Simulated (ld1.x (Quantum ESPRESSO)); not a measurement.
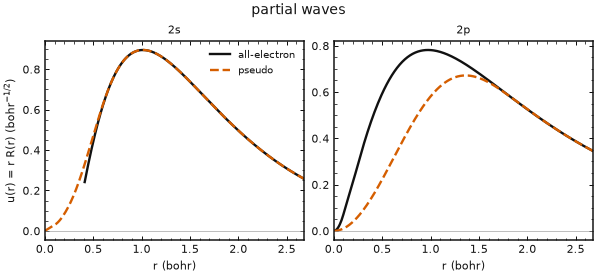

Fig. 1: Pseudo-waves (dashed) against the all-electron radial functions (solid). The innermost oscillations of some all-electron curves aren't drawn. Reference configuration 2s1.75 2p3.25.

- Matching radii: 2s at 0.70 bohr; 2p at 2.06 bohr. The curves merge smoothly, so the plot gives these only roughly.
- Nodes of the pseudo-waves: 2s has no node; 2p has no node. The potential isn't sound: its ghost test gives ghost state below the valence levels: s at -90.1 eV.

# Pseudopotential generation for N (part 1 of 2)

System: nitrogen (N, Z = 7), core [He], reference valence 2s1.75 2p3.25, valence charge 5.
Method: PAW potential, PBE, non-relativistic, made with ld1.x (Quantum ESPRESSO) 7.5.

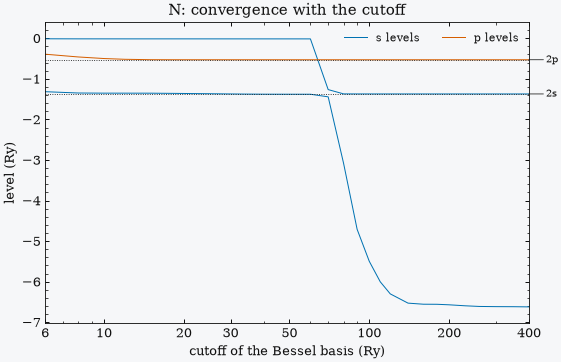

Fig. 2: The pseudo-atom Hamiltonian at the reference potential is diagonalised in spherical Bessel functions (20 bohr box) up to the cutoff. Curves: the lowest levels of each channel that holds a bound state. Dotted lines: the all-electron valence levels.

- Ghost states: ghost state below the valence levels: s at -90.1 eV. A ghost is a state of the pseudo-atom that lies below a valence level of its channel, or is bound in a channel without one, and matches no all-electron valence level; bound levels above the valence ones can be real empty states. In Ry: s -6.62.
- Onset of the ghost: the lowest s curve lies clearly below the lowest valence level of its channel from about 80 Ry on and ends at -6.62 Ry. A test at a low cutoff would miss it.
- All-electron valence levels: 2s: -1.37 Ry; 2p: -0.53 Ry.

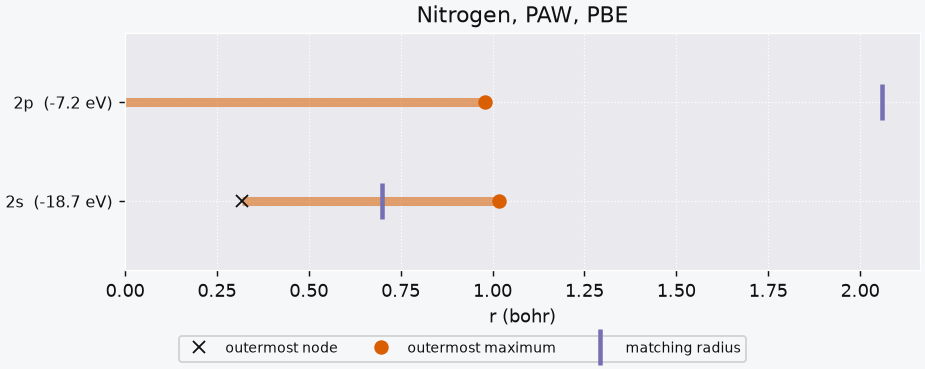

Fig. 3: Outer shells of the all-electron reference atom: each bar runs from the outermost node (or the nucleus) to the outermost maximum of u(r); the tick is the radius chosen for the pseudo-wave. Shells without a tick have no pseudo-wave of their own. Levels, nodes and maxima are from ld1.x, non-relativistic.

- Radii against the shells: 2s: 0.70 bohr, between node and maximum; 2p: 2.06 bohr, outside the maximum.

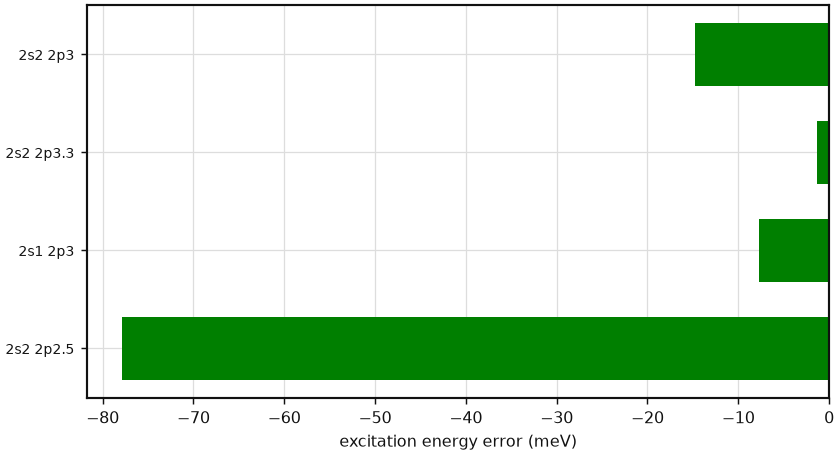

Fig. 4: Errors, all-electron minus pseudo, of the energies of valence configurations relative to the unpolarised reference 2s1.75 2p3.25. Not all tests gave a result: 3 of 7 tests not solved.

- Worst configuration: 2s2 2p2.5 (charge +0.5): the error is -78 meV on an all-electron energy of +2.23 eV relative to the reference, or 3.5 %.
- Errors in meV: 2s2 2p3: -15; 2s2 2p3.3: -1.3; 2s1 2p3: -7.7; 2s2 2p2.5: -78.
- Configurations within 10 meV and within 50 meV: 2 and 3 of 4.

These pictures come from the run below.

### The input
```
 &input
   title='N', zed=7., rel=0, dft='PBE', iswitch=3,
   config='[He] 2s1.75 2p3.25',
   nld=2, rlderiv=2.25, eminld=-3.0, emaxld=5.0, deld=0.02
 /
 &inputp
   pseudotype=3, lpaw=.true., tm=.true., lloc=-1, rcloc=0.78,
   nlcc=.true., new_core_ps=.true.,
   which_augfun='BG', rmatch_augfun=0.42,
   file_pseudopw='N.UPF', file_wfcaegen='ae.wfc', file_wfcncgen='nc.wfc', file_beta='beta', file_chi='chi', file_wfcusgen='us.wfc'
 /
4
2S  1  0   1.75   0.00  0.58  0.70  0.0
2S  1  0   0.00   0.30  0.58  0.70  0.0
2P  2  1   3.25   0.00  1.76  2.06  0.0
2P  2  1   0.00   0.15  1.76  2.06  0.0
 &test
   configts(1)='2s1.75 2p3.25'
 /
```

### Input of the test run
```
 &input
   title='N', zed=7., rel=0, dft='PBE', iswitch=2,
   config='[He] 2s1.75 2p3.25'
 /
 &test
   file_pseudo='N.UPF', nconf=8,
   configts(1)='2s1.75 2p3.25',
   configts(2)='2s2 2p3',
   configts(3)='2s2 2p2',
   configts(4)='2s2 2p1',
   configts(5)='2s2 2p3.3',
   configts(6)='2s2 2p0',
   configts(7)='2s1 2p3',
   configts(8)='2s2 2p2.5'
 /
```

Command:
```bash
ld1.x < N.in > N.out
```

### Output
```
     Program LD1 v.7.5
     --------------------------- All-electron run ----------------------------

     N

     atomic number is  7.00
     dft =PBE   lsd =0 sic =0 latt =0  beta=0.20 tr2=1.0E-14
     Exchange-correlation= PBE
                           (   1   4   3   4   0   0   0)
     mesh =1085 r(mesh) =  99.89202 a.u. xmin = -7.00 dx = 0.01250
     1 Ry =  13.60569312 eV

     n l     nl                  e(Ry)          e(Ha)          e(eV)
     1 0     1S 1( 2.00)       -28.2741       -14.1370      -384.6883
     2 0     2S 1( 1.75)        -1.3724        -0.6862       -18.6730
     2 1     2P 1( 3.25)        -0.5294        -0.2647        -7.2026

     final scf error:  6.8E-15 reached in  33 iterations

     Etot =    -108.631828 Ry,     -54.315914 Ha,   -1478.011309 eV

     Ekin =     108.293670 Ry,      54.146835 Ha,    1473.410444 eV
     Encl =    -255.488678 Ry,    -127.744339 Ha,   -3476.100549 eV
     Eh   =      51.654205 Ry,      25.827102 Ha,     702.791259 eV
     Exc  =     -13.091025 Ry,      -6.545512 Ha,    -178.112464 eV

     normalization and overlap integrals

     s(1S/1S) =  1.000000  <r> =   0.2299  <r2> =    0.0715  r(max) =   0.1483
     s(2S/2S) =  1.000000  <r> =   1.3198  <r2> =    2.1153  r(max) =   1.0167
     s(2P/2P) =  1.000000  <r> =   1.4804  <r2> =    2.9017  r(max) =   0.9793

     ------------------------ End of All-electron run ------------------------

     --------------------- Generating PAW atomic setup --------------------

      Generating local potential from pseudized AE potential:
      Matching radius rcloc =   0.7800

      Local pseudo, rcloc= 0.782 Estimated cut-off energy=    38.77 Ry

      Computing core charge for nlcc:

       r > 0.41 : true rho core
      Core charge pseudized with two Bessel functions
      Integrated core pseudo-charge :   1.29
      Wfc-us  2S rcutus= 0.708  Estimated cut-off energy=    81.04 Ry
      Wfc-us  2S rcutus= 0.708  Estimated cut-off energy=    83.05 Ry
      Wfc-us  2P rcutus= 2.073  Estimated cut-off energy=    18.57 Ry
      Wfc-us  2P rcutus= 2.073  Estimated cut-off energy=    28.47 Ry

     Required augmentation: BG   radius:    0.420000
     Message from routine us2paw:
     WARNING: using Bloechl style augmentation functions is not a good idea, as analytical overlap are not implemented in pwscf: use BESSEL or GAUSS instead.
     Message from routine us2paw:
     WARNING: using Bloechl style augmentation functions is not a good idea, as analytical overlap are not implemented in pwscf: use BESSEL or GAUSS instead.
     Message from routine us2paw:
     WARNING: using Bloechl style augmentation functions is not a good idea, as analytical overlap are not implemented in pwscf: use BESSEL or GAUSS instead.
     Message from routine us2paw:
     WARNING: using Bloechl style augmentation functions is not a good idea, as analytical overlap are not implemented in pwscf: use BESSEL or GAUSS instead.
     Message from routine us2paw:
     WARNING: using Bloechl style augmentation functions is not a good idea, as analytical overlap are not implemented in pwscf: use BESSEL or GAUSS instead.
     Message from routine us2paw:
     WARNING: using Bloechl style augmentation functions is not a good idea, as analytical overlap are not implemented in pwscf: use BESSEL or GAUSS instead.
     Message from routine us2paw:
     WARNING: using Bloechl style augmentation functions is not a good idea, as analytical overlap are not implemented in pwscf: use BESSEL or GAUSS instead.
     Message from routine us2paw:
     WARNING: using Bloechl style augmentation functions is not a good idea, as analytical overlap are not implemented in pwscf: use BESSEL or GAUSS instead.
     Message from routine us2paw:
     WARNING: using Bloechl style augmentation functions is not a good idea, as analytical overlap are not implemented in pwscf: use BESSEL or GAUSS instead.
     Message from routine us2paw:
     WARNING: using Bloechl style augmentation functions is not a good idea, as analytical overlap are not implemented in pwscf: use BESSEL or GAUSS instead.
     Message from routine us2paw:
     WARNING: using Bloechl style augmentation functions is not a good idea, as analytical overlap are not implemented in pwscf: use BESSEL or GAUSS instead.
     Message from routine us2paw:
     WARNING: using Bloechl style augmentation functions is not a good idea, as analytical overlap are not implemented in pwscf: use BESSEL or GAUSS instead.
     Message from routine us2paw:
     WARNING: using Bloechl style augmentation functions is not a good idea, as analytical overlap are not implemented in pwscf: use BESSEL or GAUSS instead.
     Message from routine us2paw:
     WARNING: using Bloechl style augmentation functions is not a good idea, as analytical overlap are not implemented in pwscf: use BESSEL or GAUSS instead.
     Message from routine us2paw:
     WARNING: using Bloechl style augmentation functions is not a good idea, as analytical overlap are not implemented in pwscf: use BESSEL or GAUSS instead.
     Message from routine us2paw:
     WARNING: using Bloechl style augmentation functions is not a good idea, as analytical overlap are not implemented in pwscf: use BESSEL or GAUSS instead.
     Message from routine us2paw:
     WARNING: using Bloechl style augmentation functions is not a good idea, as analytical overlap are not implemented in pwscf: use BESSEL or GAUSS instead.
     Message from routine us2paw:
     WARNING: using Bloechl style augmentation functions is not a good idea, as analytical overlap are not implemented in pwscf: use BESSEL or GAUSS instead.
     Message from routine us2paw:
     WARNING: using Bloechl style augmentation functions is not a good idea, as analytical overlap are not implemented in pwscf: use BESSEL or GAUSS instead.
     Message from routine us2paw:
     WARNING: using Bloechl style augmentation functions is not a good idea, as analytical overlap are not implemented in pwscf: use BESSEL or GAUSS instead.
     Message from routine us2paw:
     WARNING: using Bloechl style augmentation functions is not a good idea, as analytical overlap are not implemented in pwscf: use BESSEL or GAUSS instead.
     Message from routine us2paw:
     WARNING: using Bloechl style augmentation functions is not a good idea, as analytical overlap are not implemented in pwscf: use BESSEL or GAUSS instead.
     Gaussians generated with zeta:   159.992382

     Estimated PAW energy =  -27.382637 Ryd

     The PAW screened D coefficients
     0.74035     1.12548     0.00000     0.00000
     1.12548     1.70604     0.00000     0.00000
     0.00000     0.00000    -0.41845    -0.19481
     0.00000     0.00000    -0.19481    -0.09653

     The PAW descreened D coefficients (US)
     1.44342     2.08482     0.00000     0.00000
     2.08482     3.00954     0.00000     0.00000
     0.00000     0.00000     8.74709     5.42869
     0.00000     0.00000     5.42869     3.37263

     ------------------- End of pseudopotential generation -------------------

     --------------------------- All-electron run ----------------------------

     N

     atomic number is  7.00
     dft = SLA  PW   PBX  PBC   lsd =0 sic =0 latt =0  beta=0.20 tr2=1.0E-14
     Exchange-correlation=  SLA  PW   PBX  PBC
                           (   1   4   3   4   0   0   0)
     mesh =1085 r(mesh) =  99.89202 a.u. xmin = -7.00 dx = 0.01250
     1 Ry =  13.60569312 eV

     n l     nl                  e(Ry)          e(Ha)          e(eV)
     1 0     1S 1( 2.00)       -28.2741       -14.1370      -384.6883
     2 0     2S 1( 1.75)        -1.3724        -0.6862       -18.6730
     2 1     2P 1( 3.25)        -0.5294        -0.2647        -7.2026

     final scf error:  6.8E-15 reached in  33 iterations

     Etot =    -108.631828 Ry,     -54.315914 Ha,   -1478.011309 eV

     Ekin =     108.293670 Ry,      54.146835 Ha,    1473.410444 eV
     Encl =    -255.488678 Ry,    -127.744339 Ha,   -3476.100549 eV
     Eh   =      51.654205 Ry,      25.827102 Ha,     702.791259 eV
     Exc  =     -13.091025 Ry,      -6.545512 Ha,    -178.112464 eV

     normalization and overlap integrals

     s(1S/1S) =  1.000000  <r> =   0.2299  <r2> =    0.0715  r(max) =   0.1483
     s(2S/2S) =  1.000000  <r> =   1.3198  <r2> =    2.1153  r(max) =   1.0167
     s(2P/2P) =  1.000000  <r> =   1.4804  <r2> =    2.9017  r(max) =   0.9793

     ------------------------ End of All-electron run ------------------------

     Computing logarithmic derivative in   2.24872
     Computing logarithmic derivative in   2.24872
     Computing the partial wave expansion
     R is outside the sphere for l=    0 j= 0.00
     R is outside the sphere for l=    0 j= 0.00
     R is outside the sphere for l=    1 j= 0.00
     R is outside the sphere for l=    1 j= 0.00

     ---------------------- Testing the pseudopotential ----------------------

     N

     atomic number is  7.00   valence charge is  5.00
     dft = SLA  PW   PBX  PBC   lsd =0 sic =0 latt =0  beta=0.20 tr2=1.0E-14
     mesh =1085 r(mesh) =  99.89202 xmin = -7.00 dx = 0.01250

     n l     nl             e AE (Ry)        e PS (Ry)    De AE-PS (Ry)
     1 0     2S   1( 1.75)       -1.37244       -1.37244        0.00000
     2 1     2P   1( 3.25)       -0.52938       -0.52938       -0.00000

     eps = 2.1E-17  iter =  1

     Etot =    -108.631828 Ry,     -54.315914 Ha,   -1478.011309 eV
     Etotps =   -27.382637 Ry,     -13.691318 Ha,    -372.559752 eV

     Ekin =      20.198111 Ry,      10.099056 Ha,     274.809305 eV
     Encl =     -50.774528 Ry,     -25.387264 Ha,    -690.822651 eV
     Ehrt =      16.284805 Ry,       8.142402 Ha,     221.566058 eV
     Ecxc =     -13.091025 Ry,      -6.545512 Ha,    -178.112464 eV
     (Ecc =      -3.619809 Ry,      -1.809904 Ha,     -49.250009 eV)

     ---------------------- End of pseudopotential test ----------------------
```

### Output of the test run (extracts)
```
     ---------------------- Testing the pseudopotential ----------------------

     N

     atomic number is  7.00   valence charge is  5.00
     dft =SLA  PW   PBX  PBC   lsd =0 sic =0 latt =0  beta=0.20 tr2=1.0E-14
     mesh =1085 r(mesh) =  99.89202 xmin = -7.00 dx = 0.01250

     n l     nl             e AE (Ry)        e PS (Ry)    De AE-PS (Ry)
     1 0     2S   1( 1.75)       -1.37244       -1.37244       -0.00000
     2 1     2P   1( 3.25)       -0.52938       -0.52938       -0.00000

     eps = 1.8E-15  iter =  1

     Etot =    -108.631828 Ry,     -54.315914 Ha,   -1478.011311 eV
     Etotps =   -27.382637 Ry,     -13.691318 Ha,    -372.559752 eV

     Ekin =      20.198111 Ry,      10.099056 Ha,     274.809305 eV
     Encl =     -50.774528 Ry,     -25.387264 Ha,    -690.822650 eV
     Ehrt =      16.284805 Ry,       8.142402 Ha,     221.566058 eV
     Ecxc =     -13.091025 Ry,      -6.545512 Ha,    -178.112464 eV
     (Ecc =      -3.619809 Ry,      -1.809904 Ha,     -49.250009 eV)

     ---------------------- End of pseudopotential test ----------------------

     ---------------------- Testing the pseudopotential ----------------------

     N

     atomic number is  7.00   valence charge is  5.00
     dft =SLA  PW   PBX  PBC   lsd =0 sic =0 latt =0  beta=0.20 tr2=1.0E-14
     mesh =1085 r(mesh) =  99.89202 xmin = -7.00 dx = 0.01250

     n l     nl             e AE (Ry)        e PS (Ry)    De AE-PS (Ry)
     1 0     2S   1( 2.00)       -1.36397       -1.36218       -0.00179
     2 1     2P   1( 3.00)       -0.52146       -0.52671        0.00525  !

     eps = 3.6E-15  iter = 20

     Etot =    -108.842527 Ry,     -54.421263 Ha,   -1480.878020 eV
     Etotps =   -27.592251 Ry,     -13.796126 Ha,    -375.411700 eV
     dEtot_ae =      -0.210699 Ry
     dEtot_ps =      -0.209614 Ry,   Delta E=      -0.001085 Ry

     Ekin =      20.456511 Ry,      10.228256 Ha,     278.325017 eV
     Encl =     -51.239239 Ry,     -25.619620 Ha,    -697.145364 eV
     Ehrt =      16.328131 Ry,       8.164066 Ha,     222.155546 eV
     Ecxc =     -13.137655 Ry,      -6.568827 Ha,    -178.746899 eV
     (Ecc =      -3.619809 Ry,      -1.809904 Ha,     -49.250009 eV)

     ---------------------- End of pseudopotential test ----------------------

     ---------------------- Testing the pseudopotential ----------------------

     N

     atomic number is  7.00   valence charge is  5.00
     dft =SLA  PW   PBX  PBC   lsd =0 sic =0 latt =0  beta=0.20 tr2=1.0E-14
     mesh =1085 r(mesh) =  99.89202 xmin = -7.00 dx = 0.01250

     n l     nl             e AE (Ry)        e PS (Ry)    De AE-PS (Ry)
     1 0     2S   1( 2.00)       -2.38383       -2.38383        0.00000
     2 1     2P   1( 2.00)       -1.52095       -2.61100        1.09005  !

     eps = 6.5E-15  iter = 18

     Etot =    -107.843157 Ry,     -53.921579 Ha,   -1467.280906 eV
     Etotps =   -18.146440 Ry,      -9.073220 Ha,    -246.894898 eV
     dEtot_ae =       0.788670 Ry
     dEtot_ps =       9.236196 Ry,   Delta E=      -8.447526 Ry

     Ekin =      -9.989668 Ry,      -4.994834 Ha,    -135.916354 eV
     Encl =       0.000000 Ry,       0.000000 Ha,       0.000000 eV
     Ehrt =       0.000000 Ry,       0.000000 Ha,       0.000000 eV
     Ecxc =      -8.156773 Ry,      -4.078386 Ha,    -110.978544 eV
     (Ecc =      -3.619809 Ry,      -1.809904 Ha,     -49.250009 eV)

     ---------------------- End of pseudopotential test ----------------------

     ---------------------- Testing the pseudopotential ----------------------

     N

     atomic number is  7.00   valence charge is  5.00
     dft =SLA  PW   PBX  PBC   lsd =0 sic =0 latt =0  beta=0.20 tr2=1.0E-14
     mesh =1085 r(mesh) =  99.89202 xmin = -7.00 dx = 0.01250

     n l     nl             e AE (Ry)        e PS (Ry)    De AE-PS (Ry)
     1 0     2S   1( 2.00)       -3.61062       -3.61062        0.00000
     2 1     2P   1( 1.00)       -2.75729       -3.36734        0.61005  !

     eps = 2.8E-26  iter =  6

     Etot =    -105.722073 Ry,     -52.861037 Ha,   -1438.422085 eV
     Etotps =   -18.745349 Ry,      -9.372674 Ha,    -255.043462 eV
     dEtot_ae =       2.909754 Ry
     dEtot_ps =       8.637288 Ry,   Delta E=      -5.727534 Ry

     Ekin =     -10.588576 Ry,      -5.294288 Ha,    -144.064918 eV
     Encl =       0.000000 Ry,       0.000000 Ha,       0.000000 eV
     Ehrt =       0.000000 Ry,       0.000000 Ha,       0.000000 eV
     Ecxc =      -8.156773 Ry,      -4.078386 Ha,    -110.978544 eV
     (Ecc =      -3.619809 Ry,      -1.809904 Ha,     -49.250009 eV)

     ---------------------- End of pseudopotential test ----------------------
```

(Continued in part 2.) Outcome of the run: generated, with a ghost state.

The run behind this took 3.1 s of wall time on one thread (processor not recorded).
